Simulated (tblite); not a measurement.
# Geometry relaxation, with input and output: C6H10NP

The run: geometry relaxation of C6H10NP, SMILES CCc1pccn1C. Method and program: GFN2-xTB geometry optimisation, gas phase (tblite 0.8.0).

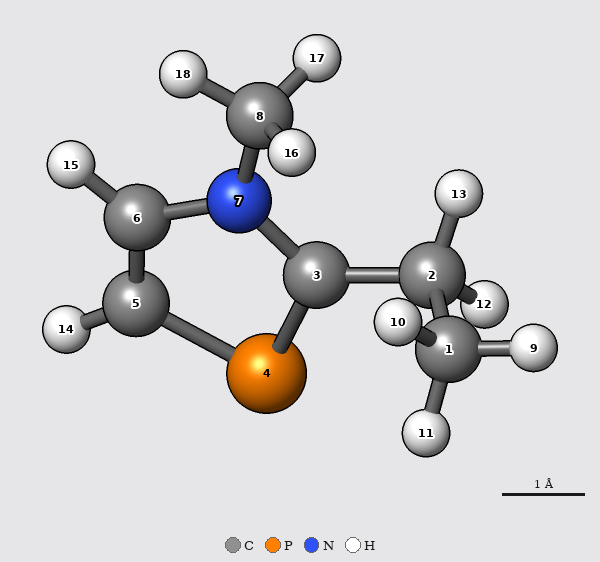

Fig. 1: The starting structure (ball-and-stick view, seen at a tilt; atoms are numbered from 1 in the order of the input). Bond lengths as drawn: C–C 1.39 to 1.54 Å, C–H 1.08 to 1.11 Å, C–N 1.40 to 1.45 Å and C–P 1.84 to 1.87 Å.

Input file
```
{"job": {"kind": "relax", "xc": "GFN2-xTB", "basis": "xTB"}, "charge": 0, "multiplicity": 1}
C      2.287800    -0.218600     0.696700
C      1.505500     0.024000    -0.604600
C      0.115200    -0.499000    -0.509600
P     -0.300200    -2.240400    -1.033700
C     -2.011600    -1.768400    -0.546700
C     -2.170300    -0.465700    -0.102000
N     -0.975800     0.261700    -0.080200
C     -0.897900     1.646100     0.356600
H      3.300700     0.177500     0.610600
H      1.791700     0.276700     1.551400
H      2.349800    -1.285400     0.927400
H      2.039100    -0.468500    -1.420500
H      1.506000     1.091900    -0.817200
H     -2.803300    -2.492900    -0.651000
H     -3.079000     0.032000     0.225600
H     -0.175400     1.720300     1.172100
H     -0.607100     2.254500    -0.501500
H     -1.884000     1.960500     0.715100
```

The first line tells a small driver script what to run in tblite; the rest is the geometry in Å.

Hardware: 1 CPU thread, shared host.

Launched with:
```bash
OMP_NUM_THREADS=1 python <driver script> task.json out
```

What the program printed
```
step      E/eV     max force
  0    -635.71419    4.636
  1    -636.09172    2.374
  2    -636.19570    1.418
  3    -636.22639    0.393
  4    -636.23840    0.238
  5    -636.24276    0.175
  6    -636.24630    0.141
  7    -636.24961    0.131
  8    -636.25188    0.101
  9    -636.25290    0.074
 10    -636.25337    0.058
 11    -636.25378    0.060
 12    -636.25424    0.066
 13    -636.25467    0.066
 14    -636.25505    0.047
 15    -636.25544    0.052
 16    -636.25587    0.056
 17    -636.25625    0.049
 18    -636.25652    0.042
 19    -636.25672    0.032
 20    -636.25691    0.031
 21    -636.25711    0.034
 22    -636.25729    0.031
 23    -636.25745    0.029
 24    -636.25759    0.031
 25    -636.25773    0.028
 26    -636.25786    0.027
 27    -636.25796    0.020
 28    -636.25803    0.020
 29    -636.25811    0.021
 30    -636.25819    0.021
 31    -636.25827    0.023
 32    -636.25835    0.020
 33    -636.25844    0.027
 34    -636.25853    0.027
 35    -636.25864    0.022
 36    -636.25873    0.021
 37    -636.25879    0.015
 38    -636.25884    0.016
 39    -636.25888    0.014
 40    -636.25891    0.017
 41    -636.25895    0.014
 42    -636.25899    0.015
 43    -636.25904    0.017
 44    -636.25909    0.016
 45    -636.25913    0.013
 46    -636.25915    0.008
```

Trajectory as extended XYZ (Å, eV, eV/Å), 12 of the 47 frames kept, from step=0 to step=46
```
18
Properties=species:S:1:pos:R:3:forces:R:3 step=0 energy=-635.71419
C     2.2878   -0.2186    0.6967   -0.1460   0.1320   0.4070
C     1.5055    0.0240   -0.6046    0.0710   0.0890   0.3600
C     0.1152   -0.4990   -0.5096   -1.5960  -1.5720  -0.5770
P    -0.3002   -2.2404   -1.0337   -1.5560   4.0020   1.7480
C    -2.0116   -1.7684   -0.5467    1.1160   0.5160  -0.1450
C    -2.1703   -0.4657   -0.1020    1.5180  -0.7140  -0.4570
N    -0.9758    0.2617   -0.0802    0.2940  -2.0450  -0.5380
C    -0.8979    1.6461    0.3566   -0.1420  -0.7560  -0.1990
H     3.3007    0.1775    0.6106   -0.1160  -0.0360   0.0100
H     1.7917    0.2767    1.5514    0.2370  -0.2030  -0.3980
H     2.3498   -1.2854    0.9274   -0.0630   0.1790  -0.1410
H     2.0391   -0.4685   -1.4205   -0.1390  -0.0970   0.0250
H     1.5060    1.0919   -0.8172   -0.0380   0.1930  -0.0170
H    -2.8033   -2.4929   -0.6510   -0.0610   0.2400   0.1090
H    -3.0790    0.0320    0.2256    0.3150  -0.2830  -0.1500
H    -0.1754    1.7203    1.1721   -0.0070   0.2070  -0.1270
H    -0.6071    2.2545   -0.5015    0.0800   0.2070   0.1880
H    -1.8840    1.9605    0.7151    0.2320  -0.0580  -0.0980
18
Properties=species:S:1:pos:R:3:forces:R:3 step=4 energy=-636.23840
C     2.2817   -0.2164    0.7018   -0.0420   0.0210   0.0150
C     1.4957    0.0228   -0.5933    0.0280   0.1000   0.0430
C     0.0962   -0.5123   -0.5266   -0.0570  -0.0180  -0.0460
P    -0.3413   -2.1246   -0.9818    0.0610   0.1120   0.0440
C    -2.0030   -1.7571   -0.5502    0.1030   0.0030  -0.0420
C    -2.1377   -0.4777   -0.1085    0.1240   0.0780   0.0320
N    -0.9685    0.2205   -0.0860    0.0330   0.0520   0.0450
C    -0.8978    1.6009    0.3420    0.0350   0.0010  -0.0070
H     3.2934    0.1763    0.6108   -0.0550   0.0010  -0.0220
H     1.7974    0.2732    1.5438   -0.0030   0.0110   0.0260
H     2.3456   -1.2796    0.9206   -0.0520  -0.0140  -0.0520
H     2.0267   -0.4724   -1.4121   -0.1170  -0.0600   0.0610
H     1.4975    1.0929   -0.8153   -0.0840   0.0420   0.0200
H    -2.7974   -2.4726   -0.6443   -0.1070   0.0580   0.0430
H    -3.0443    0.0080    0.2116    0.0360  -0.0150  -0.0060
H    -0.1794    1.7245    1.1575    0.0190  -0.0640  -0.0990
H    -0.6044    2.2541   -0.4869    0.0370  -0.0910   0.0350
H    -1.8690    1.9458    0.7053    0.0420  -0.2160  -0.0900
18
Properties=species:S:1:pos:R:3:forces:R:3 step=8 energy=-636.25188
C     2.2745   -0.2134    0.7048   -0.0170   0.0220  -0.0050
C     1.4919    0.0341   -0.5879   -0.0380   0.0000  -0.0190
C     0.0972   -0.5052   -0.5304    0.0460  -0.0360   0.0290
P    -0.3311   -2.1165   -0.9790   -0.0210  -0.0870  -0.0460
C    -1.9951   -1.7531   -0.5535   -0.0080   0.0340   0.0340
C    -2.1255   -0.4740   -0.1049   -0.0400  -0.0700  -0.0200
N    -0.9604    0.2221   -0.0821   -0.0130  -0.0490  -0.0310
C    -0.8904    1.5959    0.3392    0.0230  -0.0340  -0.0100
H     3.2852    0.1769    0.6076    0.0020   0.0050   0.0100
H     1.7964    0.2751    1.5503   -0.0100  -0.0050   0.0380
H     2.3348   -1.2800    0.9109   -0.0500   0.0240  -0.0190
H     2.0078   -0.4807   -1.4018    0.0140   0.0410  -0.0020
H     1.4840    1.1032   -0.8125    0.0050   0.0210  -0.0030
H    -2.8076   -2.4547   -0.6358    0.0480   0.0690   0.0120
H    -3.0358    0.0055    0.2106    0.0140   0.0230   0.0190
H    -0.1703    1.7154    1.1475    0.0590   0.0110   0.0590
H    -0.5957    2.2438   -0.4876    0.0260   0.0290  -0.0640
H    -1.8687    1.9119    0.6930   -0.0370   0.0020   0.0180
18
Properties=species:S:1:pos:R:3:forces:R:3 step=13 energy=-636.25467
C     2.2688   -0.2076    0.7053   -0.0040  -0.0090   0.0160
C     1.4877    0.0380   -0.5885    0.0170   0.0040   0.0020
C     0.0994   -0.5142   -0.5283    0.0040  -0.0010  -0.0410
P    -0.3336   -2.1250   -0.9844    0.0140   0.0280   0.0170
C    -1.9927   -1.7525   -0.5503   -0.0120  -0.0210  -0.0140
C    -2.1244   -0.4750   -0.1048    0.0230   0.0100   0.0120
N    -0.9573    0.2168   -0.0849    0.0270   0.0020   0.0150
C    -0.8838    1.5907    0.3371    0.0090   0.0180   0.0040
H     3.2817    0.1778    0.6101   -0.0120   0.0030   0.0110
H     1.7939    0.2745    1.5573   -0.0160   0.0150  -0.0140
H     2.3208   -1.2750    0.9049   -0.0100  -0.0140   0.0050
H     2.0094   -0.4713   -1.4015    0.0230   0.0180  -0.0100
H     1.4791    1.1073   -0.8126   -0.0400   0.0100  -0.0010
H    -2.8076   -2.4453   -0.6327   -0.0470  -0.0460  -0.0020
H    -3.0306    0.0085    0.2145   -0.0100   0.0110   0.0150
H    -0.1636    1.7140    1.1482    0.0070  -0.0150  -0.0190
H    -0.5912    2.2405   -0.4922    0.0090  -0.0180   0.0010
H    -1.8647    1.9043    0.6914    0.0180   0.0050   0.0010
18
Properties=species:S:1:pos:R:3:forces:R:3 step=17 energy=-636.25625
C     2.2620   -0.2045    0.7077   -0.0090  -0.0070  -0.0150
C     1.4881    0.0420   -0.5901   -0.0130   0.0040  -0.0180
C     0.1027   -0.5187   -0.5354   -0.0100   0.0240  -0.0010
P    -0.3361   -2.1283   -0.9860   -0.0090  -0.0210  -0.0120
C    -1.9965   -1.7551   -0.5494    0.0010   0.0070  -0.0010
C    -2.1201   -0.4761   -0.1019   -0.0230  -0.0280   0.0090
N    -0.9507    0.2120   -0.0838   -0.0360  -0.0060  -0.0080
C    -0.8758    1.5867    0.3352    0.0010  -0.0090   0.0010
H     3.2758    0.1789    0.6168    0.0000  -0.0110   0.0150
H     1.7865    0.2778    1.5594   -0.0270   0.0080  -0.0240
H     2.3058   -1.2734    0.9021    0.0170  -0.0030   0.0250
H     2.0195   -0.4558   -1.4041    0.0090   0.0000   0.0040
H     1.4646    1.1116   -0.8124   -0.0030   0.0110   0.0160
H    -2.8156   -2.4478   -0.6305    0.0400   0.0270   0.0080
H    -3.0240    0.0119    0.2209    0.0180  -0.0100   0.0040
H    -0.1554    1.7100    1.1445    0.0380  -0.0050   0.0080
H    -0.5849    2.2335   -0.4957    0.0180   0.0060  -0.0180
H    -1.8546    1.9016    0.6910   -0.0130   0.0110   0.0070
18
Properties=species:S:1:pos:R:3:forces:R:3 step=21 energy=-636.25711
C     2.2568   -0.2043    0.7069   -0.0060   0.0030   0.0080
C     1.4862    0.0442   -0.5932    0.0030  -0.0060   0.0110
C     0.1013   -0.5192   -0.5405    0.0040  -0.0140  -0.0060
P    -0.3378   -2.1305   -0.9889    0.0150   0.0250  -0.0140
C    -1.9965   -1.7562   -0.5494    0.0140  -0.0010   0.0080
C    -2.1202   -0.4793   -0.0984    0.0160   0.0250  -0.0020
N    -0.9517    0.2100   -0.0847    0.0210   0.0080  -0.0050
C    -0.8715    1.5848    0.3347    0.0060   0.0040  -0.0040
H     3.2723    0.1772    0.6232   -0.0110   0.0010  -0.0030
H     1.7768    0.2811    1.5543   -0.0190  -0.0010  -0.0070
H     2.3017   -1.2728    0.9061   -0.0070   0.0100   0.0040
H     2.0259   -0.4477   -1.4055   -0.0260   0.0000  -0.0080
H     1.4572    1.1154   -0.8089    0.0180  -0.0080   0.0070
H    -2.8145   -2.4475   -0.6284   -0.0080  -0.0190   0.0030
H    -3.0204    0.0118    0.2261   -0.0280  -0.0110   0.0150
H    -0.1458    1.7062    1.1416   -0.0110  -0.0100  -0.0210
H    -0.5790    2.2296   -0.4988   -0.0030  -0.0090   0.0130
H    -1.8496    1.9034    0.6922    0.0250   0.0040   0.0010
18
Properties=species:S:1:pos:R:3:forces:R:3 step=25 energy=-636.25773
C     2.2507   -0.2035    0.7078   -0.0020  -0.0030   0.0060
C     1.4851    0.0453   -0.5942    0.0060   0.0020  -0.0090
C     0.1016   -0.5198   -0.5451    0.0000   0.0200   0.0010
P    -0.3372   -2.1291   -0.9955   -0.0130  -0.0070  -0.0080
C    -1.9945   -1.7564   -0.5473   -0.0100  -0.0040  -0.0050
C    -2.1186   -0.4790   -0.0960   -0.0090  -0.0210  -0.0040
N    -0.9498    0.2094   -0.0866   -0.0160  -0.0030   0.0050
C    -0.8662    1.5830    0.3329    0.0060   0.0040  -0.0020
H     3.2666    0.1766    0.6280   -0.0040   0.0180   0.0030
H     1.7637    0.2838    1.5495   -0.0020   0.0010   0.0180
H     2.2957   -1.2707    0.9103   -0.0160  -0.0120   0.0000
H     2.0249   -0.4416   -1.4086   -0.0020  -0.0140  -0.0110
H     1.4555    1.1171   -0.8045    0.0150   0.0040  -0.0090
H    -2.8127   -2.4490   -0.6251    0.0130   0.0000   0.0070
H    -3.0208    0.0080    0.2334    0.0210  -0.0130   0.0010
H    -0.1379    1.7010    1.1362    0.0160   0.0040   0.0170
H    -0.5739    2.2260   -0.5004    0.0030   0.0210  -0.0180
H    -1.8409    1.9053    0.6938   -0.0040   0.0030   0.0070
18
Properties=species:S:1:pos:R:3:forces:R:3 step=29 energy=-636.25811
C     2.2466   -0.2034    0.7093   -0.0090   0.0030  -0.0070
C     1.4853    0.0457   -0.5960   -0.0070   0.0010  -0.0010
C     0.1009   -0.5179   -0.5483   -0.0030  -0.0060  -0.0130
P    -0.3379   -2.1274   -1.0011    0.0120   0.0090  -0.0030
C    -1.9938   -1.7577   -0.5475    0.0070   0.0000  -0.0070
C    -2.1182   -0.4811   -0.0951    0.0100   0.0070   0.0090
N    -0.9505    0.2096   -0.0871    0.0090   0.0040  -0.0040
C    -0.8626    1.5837    0.3319   -0.0050   0.0010   0.0050
H     3.2619    0.1795    0.6315   -0.0100  -0.0040   0.0120
H     1.7561    0.2848    1.5494    0.0070  -0.0090  -0.0020
H     2.2895   -1.2710    0.9129   -0.0030   0.0090  -0.0050
H     2.0231   -0.4418   -1.4119    0.0070  -0.0080   0.0180
H     1.4591    1.1182   -0.8042    0.0060  -0.0030  -0.0170
H    -2.8101   -2.4518   -0.6221   -0.0060  -0.0090   0.0020
H    -3.0192    0.0031    0.2386   -0.0080   0.0050   0.0090
H    -0.1319    1.6989    1.1348   -0.0040   0.0070  -0.0140
H    -0.5714    2.2273   -0.5029   -0.0050  -0.0090   0.0160
H    -1.8358    1.9078    0.6963    0.0020   0.0030   0.0010
18
Properties=species:S:1:pos:R:3:forces:R:3 step=33 energy=-636.25844
C     2.2400   -0.2025    0.7094    0.0040   0.0020   0.0130
C     1.4842    0.0470   -0.5986    0.0140   0.0010   0.0010
C     0.1000   -0.5157   -0.5546    0.0090   0.0100  -0.0010
P    -0.3367   -2.1250   -1.0079   -0.0100  -0.0020  -0.0090
C    -1.9923   -1.7584   -0.5491   -0.0010   0.0050   0.0150
C    -2.1164   -0.4829   -0.0919   -0.0090  -0.0010  -0.0040
N    -0.9500    0.2101   -0.0881   -0.0050  -0.0050   0.0030
C    -0.8600    1.5837    0.3320   -0.0040  -0.0050  -0.0010
H     3.2549    0.1814    0.6383    0.0110  -0.0080  -0.0060
H     1.7496    0.2837    1.5499   -0.0260   0.0070   0.0050
H     2.2817   -1.2697    0.9132    0.0030  -0.0070  -0.0100
H     2.0245   -0.4442   -1.4102    0.0130  -0.0090   0.0040
H     1.4633    1.1190   -0.8095   -0.0070  -0.0020  -0.0160
H    -2.8079   -2.4554   -0.6182    0.0150   0.0130  -0.0020
H    -3.0173   -0.0005    0.2460    0.0040  -0.0010   0.0050
H    -0.1257    1.6988    1.1309    0.0000  -0.0010   0.0080
H    -0.5698    2.2270   -0.5024   -0.0050   0.0040  -0.0100
H    -1.8309    1.9101    0.6993   -0.0090  -0.0040   0.0060
18
Properties=species:S:1:pos:R:3:forces:R:3 step=38 energy=-636.25884
C     2.2331   -0.2006    0.7121   -0.0020  -0.0010  -0.0100
C     1.4860    0.0479   -0.6018    0.0000  -0.0050  -0.0030
C     0.1000   -0.5118   -0.5619    0.0050  -0.0060   0.0040
P    -0.3370   -2.1205   -1.0180    0.0070   0.0050   0.0000
C    -1.9896   -1.7582   -0.5474   -0.0010   0.0010  -0.0030
C    -2.1149   -0.4836   -0.0885    0.0090   0.0040   0.0060
N    -0.9494    0.2108   -0.0886    0.0110   0.0030   0.0000
C    -0.8584    1.5840    0.3323    0.0020   0.0040   0.0000
H     3.2495    0.1812    0.6457   -0.0070   0.0030   0.0100
H     1.7357    0.2833    1.5506    0.0020  -0.0040  -0.0150
H     2.2740   -1.2692    0.9109   -0.0020   0.0060   0.0070
H     2.0307   -0.4508   -1.4060    0.0000   0.0010  -0.0010
H     1.4679    1.1185   -0.8214    0.0040  -0.0070   0.0030
H    -2.8025   -2.4572   -0.6148   -0.0120  -0.0010  -0.0020
H    -3.0147   -0.0045    0.2562    0.0010   0.0040   0.0040
H    -0.1202    1.6987    1.1279   -0.0050   0.0000   0.0030
H    -0.5712    2.2274   -0.5035   -0.0090   0.0030  -0.0020
H    -1.8277    1.9110    0.7045   -0.0020  -0.0100   0.0000
18
Properties=species:S:1:pos:R:3:forces:R:3 step=42 energy=-636.25899
C     2.2300   -0.2002    0.7115    0.0030  -0.0020   0.0080
C     1.4871    0.0470   -0.6042    0.0070   0.0000  -0.0020
C     0.1012   -0.5114   -0.5639    0.0020   0.0000  -0.0090
P    -0.3368   -2.1185   -1.0226   -0.0060  -0.0140   0.0010
C    -1.9888   -1.7576   -0.5471    0.0000   0.0030  -0.0040
C    -2.1124   -0.4836   -0.0858   -0.0040  -0.0050  -0.0010
N    -0.9470    0.2114   -0.0883   -0.0020  -0.0090   0.0010
C    -0.8572    1.5847    0.3323   -0.0050  -0.0100   0.0020
H     3.2462    0.1822    0.6510    0.0030   0.0050  -0.0010
H     1.7288    0.2831    1.5473   -0.0080   0.0090   0.0040
H     2.2700   -1.2682    0.9119    0.0020  -0.0070   0.0040
H     2.0340   -0.4533   -1.4057   -0.0040  -0.0040  -0.0120
H     1.4702    1.1169   -0.8255    0.0030   0.0040   0.0010
H    -2.8024   -2.4568   -0.6138    0.0050   0.0120   0.0000
H    -3.0118   -0.0052    0.2614    0.0070   0.0030   0.0020
H    -0.1189    1.6989    1.1278    0.0020   0.0130  -0.0050
H    -0.5742    2.2285   -0.5047   -0.0010   0.0020   0.0110
H    -1.8267    1.9082    0.7066   -0.0050  -0.0010   0.0010
18
Properties=species:S:1:pos:R:3:forces:R:3 step=46 energy=-636.25915
C     2.2276   -0.2002    0.7120   -0.0030   0.0030   0.0010
C     1.4896    0.0455   -0.6071   -0.0050  -0.0030   0.0000
C     0.1028   -0.5115   -0.5675   -0.0050  -0.0010  -0.0020
P    -0.3373   -2.1185   -1.0266    0.0000   0.0030   0.0000
C    -1.9879   -1.7566   -0.5478    0.0000  -0.0030   0.0010
C    -2.1099   -0.4839   -0.0834    0.0030   0.0030  -0.0050
N    -0.9442    0.2105   -0.0878    0.0010   0.0040   0.0010
C    -0.8575    1.5840    0.3331    0.0010   0.0040   0.0030
H     3.2435    0.1843    0.6564    0.0000  -0.0030  -0.0020
H     1.7209    0.2844    1.5440   -0.0010   0.0010   0.0040
H     2.2673   -1.2681    0.9142    0.0060   0.0050   0.0020
H     2.0361   -0.4572   -1.4077    0.0000   0.0020   0.0000
H     1.4741    1.1154   -0.8296    0.0030  -0.0040   0.0000
H    -2.8023   -2.4541   -0.6132   -0.0060  -0.0040  -0.0030
H    -3.0077   -0.0049    0.2671    0.0040  -0.0010   0.0010
H    -0.1180    1.7023    1.1268    0.0030   0.0030  -0.0010
H    -0.5784    2.2302   -0.5034    0.0010  -0.0050   0.0000
H    -1.8275    1.9046    0.7089    0.0000  -0.0040   0.0020
```

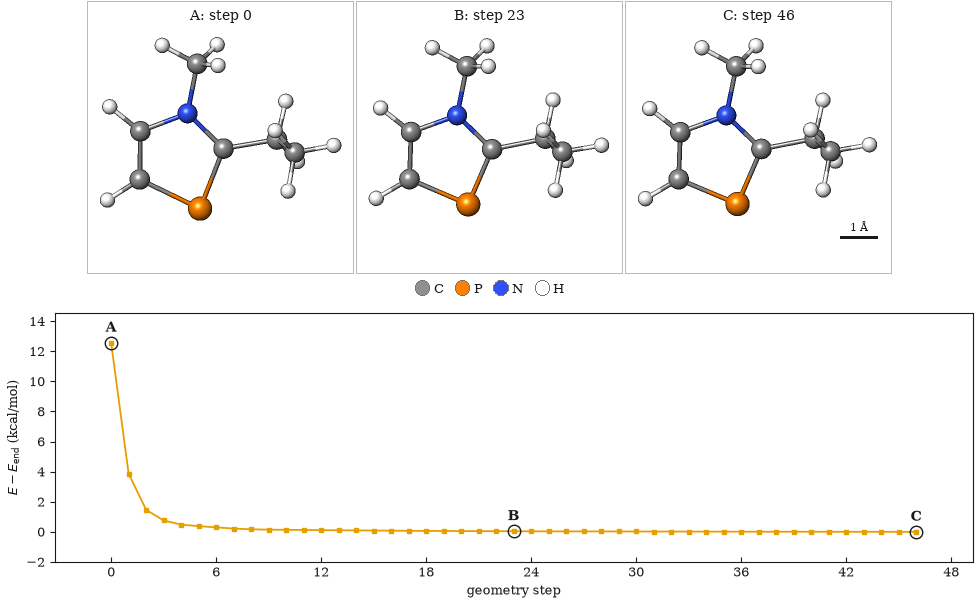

Fig. 2: Frames of the relaxation (ball-and-stick view, seen at a tilt) above the curves, on which the letters mark them (steps are counted from 0).

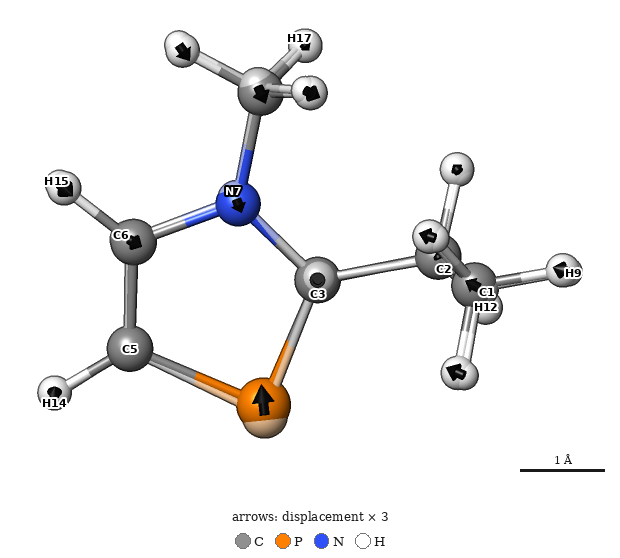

Fig. 3: Start (faint) and end (solid) with the displacements as black arrows, magnified 3 times (ball-and-stick view, seen at a tilt). The two geometries are laid on each other by the best rigid fit. P4 moves most after the best rigid fit: 0.13 Å. By element the largest moves are P 0.13 Å, H 0.09 Å, C 0.08 Å, N 0.06 Å. Among the contacts that change: C3–P4 1.865 → 1.728 Å, P4–C5 1.841 → 1.756 Å, C3–N7 1.398 → 1.359 Å, C5–C6 1.386 → 1.360 Å. Among the angles that change: P4–C5–H14 119.0° → 124.2°, C3–P4–C5 83.9° → 88.6°, C2–C3–P4 121.2° → 125.1°. After 46 geometry steps the energy has fallen by 12.6 kcal/mol. The largest force component goes from 4 to 0.006 eV/Å. (Atoms are counted from 1 in the order of the input.)

Results in brief

```tsv
quantity	value
outcome	converged
total energy	−636.2591 eV
peak memory	0.18 GiB
```

Time and hardware: the GFN2-xTB geometry optimisation behind this (18 atoms in its input) took 0.32 s on one thread of Arm Neoverse V1. The machine was shared with other jobs, which can slow a run.
